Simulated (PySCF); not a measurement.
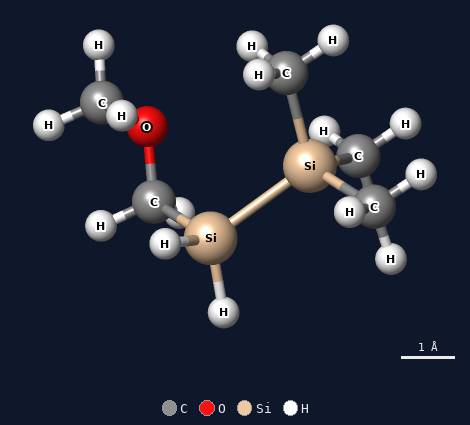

**Figure 1.** The structure as given in the input (ball-and-stick view, seen at a tilt). Bond lengths as drawn: C–H 1.09 to 1.10 Å, C–O 1.40 to 1.42 Å, C–Si 1.91 to 1.92 Å, H–Si 1.47 to 1.48 Å and Si–Si 2.33 Å.

# C5H16OSi2: NMR shielding calculation

The run: NMR shielding calculation of C5H16OSi2. Method and program: GIAO WP04/6-31G* NMR shielding, non-relativistic, gas phase (PySCF 2.14.0).

The geometry comes from this level: GFN2-xTB. Figures and captions count atoms from 1; the log counts them from 0 in places.

**Input file**
```
{"job": {"xc": "WP04", "basis": "6-31G*", "kind": "nmr", "pop": false}, "charge": 0, "multiplicity": 1}
C      2.850158     0.114396     0.848191
O      2.014154    -1.004101     0.760183
C      1.820022    -1.458324    -0.574204
Si     0.656824    -0.315914    -1.590379
Si    -1.155464     0.264686    -0.242760
C     -1.994234    -1.295293     0.480182
C     -0.650153     1.383379     1.225127
C     -2.455812     1.214320    -1.275409
H      2.968659     0.334603     1.908179
H      2.419928     0.986570     0.341736
H      3.835315    -0.091678     0.409190
H      1.367487    -2.445894    -0.466171
H      2.795412    -1.602467    -1.057818
H      0.355750    -1.090872    -2.804742
H      1.458854     0.815799    -2.093713
H     -2.336149    -1.962769    -0.305986
H     -2.855993    -1.043663     1.092845
H     -1.300061    -1.850658     1.104102
H     -1.509716     1.669648     1.825898
H     -0.171142     2.297832     0.885537
H      0.048238     0.867111     1.876726
H     -3.319033     1.488885    -0.676109
H     -2.041494     2.128997    -1.688703
H     -2.813287     0.615170    -2.107302
```

The first line tells a small driver script what to run in PySCF; the rest is the geometry in Å.

Launch command:
```bash
OMP_NUM_THREADS=1 python <driver script> task.json out
```

**Log**
```
coarse grid: 19688 points
cycle   1  E = -867.5674098461  dE =  2.844e-01  |g| = 1.092e+00  |ddm| = 4.204e+00
cycle   2  E = -867.1964904400  dE =  3.709e-01  |g| = 1.669e+00  |ddm| = 2.872e+00
cycle   3  E = -867.8369402338  dE = -6.404e-01  |g| = 2.514e-01  |ddm| = 2.132e+00
cycle   4  E = -867.8495639377  dE = -1.262e-02  |g| = 6.643e-02  |ddm| = 2.511e-01
cycle   5  E = -867.8505336956  dE = -9.698e-04  |g| = 1.473e-02  |ddm| = 7.536e-02
cycle   6  E = -867.8506107578  dE = -7.706e-05  |g| = 3.164e-03  |ddm| = 2.684e-02
cycle   7  E = -867.8506134081  dE = -2.650e-06  |g| = 9.069e-04  |ddm| = 3.926e-03
final grid: 177056 points
cycle   8  E = -867.7319358275  dE = -3.653e-05  |g| = 1.243e-02  |ddm| = 3.277e-02
cycle   9  E = -867.7319067332  dE =  2.909e-05  |g| = 1.694e-02  |ddm| = 2.418e-02
cycle  10  E = -867.7319745144  dE = -6.778e-05  |g| = 1.787e-03  |ddm| = 1.360e-02
cycle  11  E = -867.7319751656  dE = -6.512e-07  |g| = 2.419e-04  |ddm| = 1.796e-03
cycle  12  E = -867.7319751786  dE = -1.303e-08  |g| = 7.676e-05  |ddm| = 3.908e-04
cycle  13  E = -867.7319751805  dE = -1.892e-09  |g| = 1.970e-05  |ddm| = 1.205e-04
cycle  14  E = -867.7319751806  dE = -1.055e-10  |g| = 4.905e-06  |ddm| = 2.402e-05
```

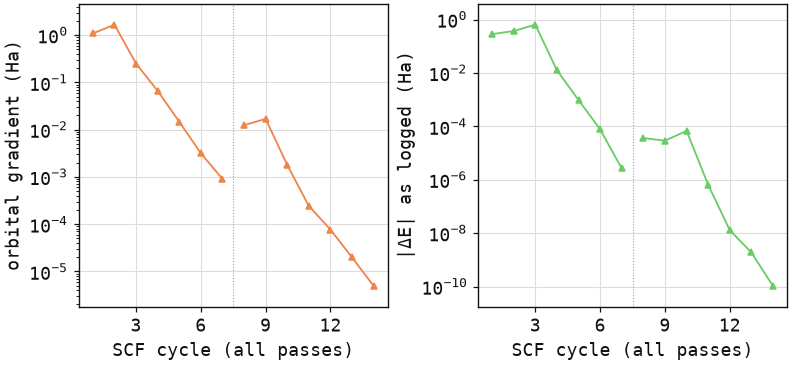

**Figure 2.** Convergence of the self-consistent field: orbital gradient and size of the energy change against the SCF cycle. The dotted line marks the change from a coarse to the final integration grid. The first 7 cycles use a coarse grid, the final grid takes over at cycle 8, and the field converges after 14 cycles in all.

```
converged SCF energy = -867.7319751806

GIAO shielding tensors (ppm)
atom      isotropic    diamagn.    paramagn.     s11        s22        s33       span
  0 C      129.149     247.465    -118.316     99.993    111.280    176.173     76.180
  1 O      312.560     396.071     -83.511    282.303    315.230    340.147     57.844
  2 C      125.291     246.520    -121.228     88.071    107.298    180.505     92.434
  3 Si     453.755     884.741    -430.986    422.615    444.747    493.903     71.288
  4 Si     414.771     881.836    -467.065    400.606    417.494    426.213     25.607
  5 C      186.221     252.608     -66.388    183.607    184.216    190.839      7.232
  6 C      184.623     253.984     -69.361    180.343    183.902    189.625      9.282
  7 C      185.594     250.183     -64.589    182.359    183.743    190.680      8.321
  8 H       29.239      30.600      -1.361     26.107     26.858     34.751      8.644
  9 H       29.386      33.460      -4.074     25.785     29.500     32.873      7.088
 10 H       29.734      29.441       0.292     26.323     27.468     35.410      9.087
 11 H       29.042      31.509      -2.468     25.558     28.324     33.243      7.685
 12 H       29.425      29.514      -0.089     24.837     29.288     34.150      9.313
 13 H       29.603      32.299      -2.695     26.425     27.927     34.458      8.033
 14 H       29.055      33.311      -4.256     26.174     27.721     33.270      7.095
 15 H       32.543      31.562       0.981     28.769     30.098     38.762      9.993
 16 H       32.423      31.055       1.369     28.424     30.049     38.798     10.373
 17 H       32.265      33.373      -1.108     27.747     31.242     37.807     10.060
 18 H       32.427      31.824       0.603     28.285     30.174     38.823     10.538
 19 H       32.454      33.205      -0.751     29.245     30.043     38.074      8.829
 20 H       32.161      34.572      -2.411     27.707     31.002     37.774     10.067
 21 H       32.508      29.853       2.655     28.478     30.276     38.769     10.291
 22 H       32.570      30.774       1.796     28.500     30.632     38.578     10.079
 23 H       32.589      30.141       2.448     28.505     30.508     38.755     10.250
```

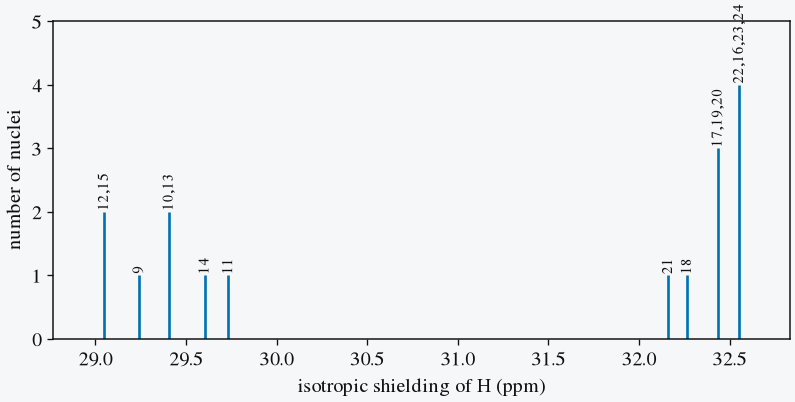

**Figure 3.** Isotropic shieldings of the hydrogen nuclei in this fixed geometry, labelled by atom number; shielding grows to the right, so chemical shift grows to the left. The least shielded is H12 (29.0 ppm), the most shielded H24 (32.6 ppm).

**Key numbers**

```csv
quantity,value
outcome,converged
total energy,−867.731975 hartree
HOMO,−7.79 eV
LUMO,−0.96 eV
dipole moment,0.58 D
"isotropic shielding, C",125.3 to 186.2 ppm
"isotropic shielding, O",312.6 ppm
"isotropic shielding, Si",414.8 to 453.8 ppm
"isotropic shielding, H",29.0 to 32.6 ppm
hardware,"1 CPU thread, shared host"
wall time,45 s
peak memory,0.79 GiB
```

Hardware used: one thread of Arm Neoverse N1. The machine was shared with other jobs.
